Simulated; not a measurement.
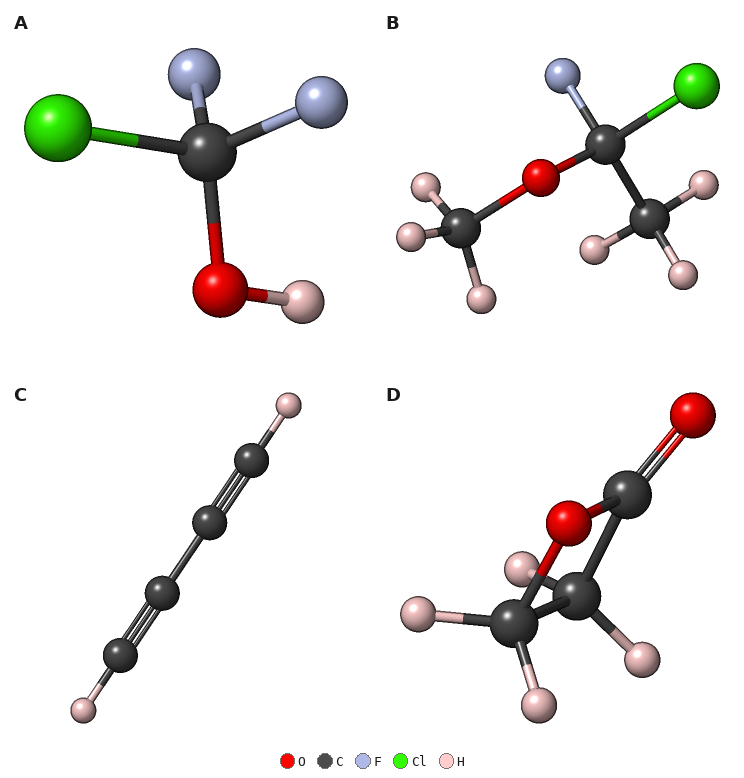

Simulated data, not a measurement (program: the program).

Which panel belongs to which SMILES?
(1) O=C1CCO1
(2) C#CC#C
(3) OC(F)(F)Cl
(4) CO[C@@](C)(F)Cl

A is (3), B is (4), C is (2), D is (1).

Cost: 4 timed runs behind this (inputs of 6 to 12 atoms) took 6 to 70 s of wall time each, on 2 to 4 threads of Arm Neoverse V1 or Intel Xeon at 2.5 GHz. The hosts were shared, and the program was a development build.
